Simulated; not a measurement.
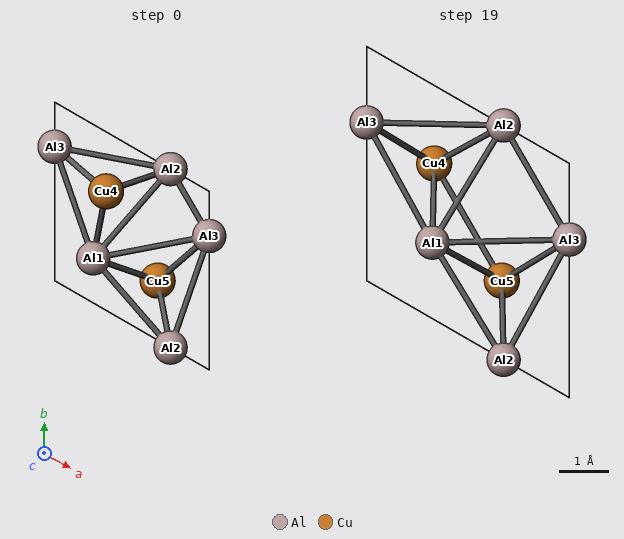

The structure of solid Al3Cu2 (a generated structure, set up in P321) (coarse preliminary run) before (left) and after (right) a relaxation, at one scale.

The picture is a ball-and-stick view of the cell of the calculation, seen along the c axis.

Level of theory: DFT PBE, scalar-relativistic, plane waves, PAW. Settings: plane-wave cutoff 420 eV; k-point mesh 6 × 6 × 4; occupations gaussian; smearing width 0.1 eV; no spin polarisation; cell and atoms relaxed; force threshold 0.04 eV/Å; at most 70 steps.

Summarise the run.

The largest moves relative to the cell, 0.99 Å, are those of Cu4 and Cu5. Cu4 goes along +c. Largest moves by element: Cu 0.99 Å, Al 0.36 Å. The volume changes by +18.9 %, with a = b 3.654 → 4.795 Å (+31.2 %), c 5.718 → 3.948 Å (−31.0 %). Some distances before and after: Al1–Cu4 4.510 → 2.553 Å, Al1–Al2 1.582 → 2.696 Å, Cu4–Cu5 3.553 → 2.768 Å, Al1–Cu4 (another image) 1.998 → 2.553 Å. New bonds form: Al1–Cu4 (4.51 → 2.55 Å), Al1–Cu5 (4.51 → 2.55 Å), Al2–Cu4 (4.51 → 2.55 Å), Al2–Cu5 (4.51 → 2.55 Å). Among the angles between lasting bonds that change: Al1–Cu5–Al2 74.4° → 66.6°. The space group (tolerance 0.01 Å) goes from P321 (No. 150) to P-62m (No. 189). The energy falls by 6737 meV per atom in 17 accepted moves (19 points after the start). Largest force component: 41 eV/Å at the start, 0.0016 eV/Å at the end. The pressure goes from 165.27 to −0.01 GPa. At 2 points the geometry stayed and the basis and grid were re-selected for the new cell (energy shift of 112 meV per atom at most each time).

The PBE cell relaxation behind this (5 atoms in its input) took 91 s on one thread of Arm Neoverse V2, with a peak memory of 0.33 GiB. Command: `dft run input.yaml --threads 1 --pin off --max-ram 2560MiB --backend cpu --events-out ev --progress --plain --runs-dir out`. The host was shared, and the program was a development build.
